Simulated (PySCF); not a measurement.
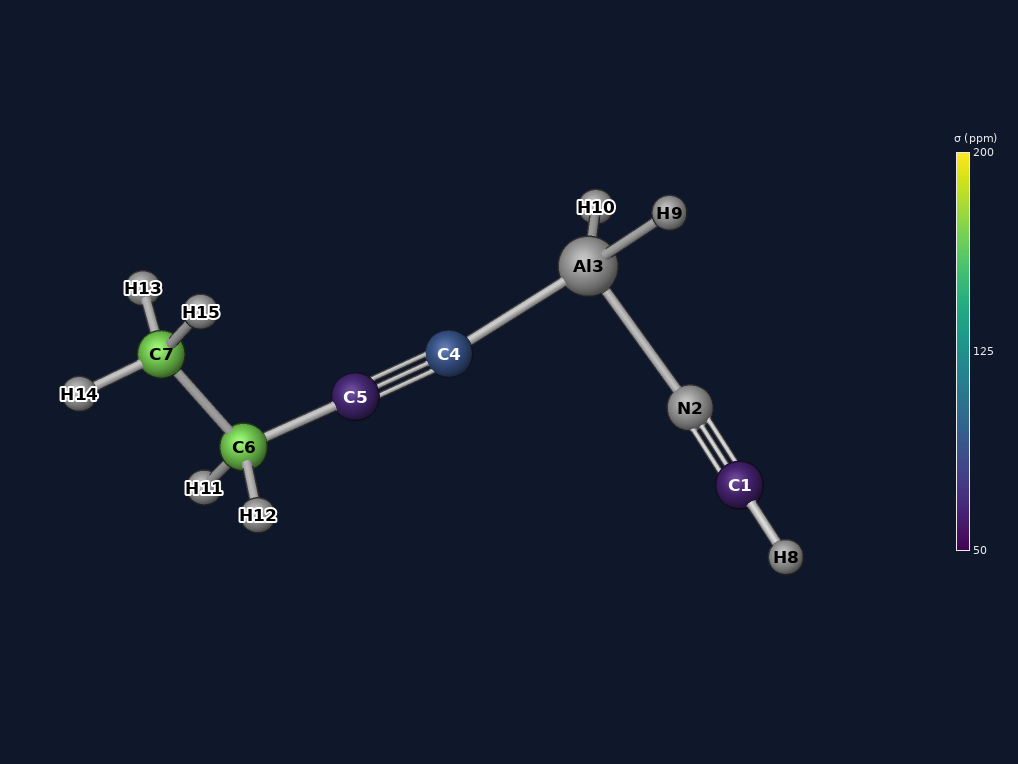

Atoms are coloured by their isotropic NMR shieldings (C only, the others grey). Computed geometry: GFN2-xTB optimisation. No frequency run is at hand to confirm it as a minimum. Method: GIAO PBE0/pcSseg-1 NMR shielding, non-relativistic, gas phase (PySCF 2.14.0).

Give the isotropic NMR shieldings of the C atoms atom by atom.

```tsv
atom	σ (ppm)
C1	64.4
C4	89.8
C5	67.5
C6	169.3
C7	169.4
```

The geometry is semi-empirical. Around Al such bond lengths and angles can be off by a tenth of an ångström or more and by several degrees, and values that hang on the shape move with them.

Run time: the PBE0/pcSseg-1 NMR shielding run behind this (15 atoms in its input) took 39 s of wall time on one thread of Arm Neoverse N1, with a peak memory of 0.74 GiB. The host was shared with other jobs.
